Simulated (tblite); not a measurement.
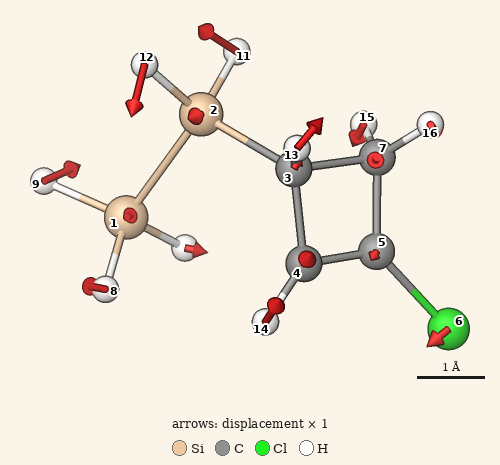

This is a relaxation of C4H9ClSi2. The starting structure is drawn; red arrows show the displacements, at their true length. The two geometries are superimposed by the best rigid fit.

The picture is a ball-and-stick view, seen at a tilt.

Theory: GFN2-xTB geometry optimisation, gas phase in tblite. 

Question: Which element moves most?

Answer: Hydrogen: up to 1.14 Å, against 0.47 Å for chlorine.

Question: What did the optimiser do to the structure, and how much energy did it gain?

Answer: The atom that moves furthest after the best rigid fit is an H atom (1.14 Å). Largest moves by element: H 1.14 Å, Cl 0.47 Å, C 0.45 Å, Si 0.38 Å. Some distances before and after: Si–Si 2.217 → 2.313 Å, C–Cl 1.782 → 1.712 Å, C–C 1.428 → 1.498 Å, C–C 1.494 → 1.554 Å. Bond angles that change, for instance: Si–Si–H 107.6° → 114.8°, Si–Si–H 105.9° → 113.0°, Si–C–C 108.4° → 115.2°. Among other motions, torsion angles change about C–Si by about 45°, Si–Si by about 40°. After 118 geometry steps the energy has fallen by 15.7 kcal/mol. The run took 1 s on 1 thread of Arm Neoverse V1, on a shared host.
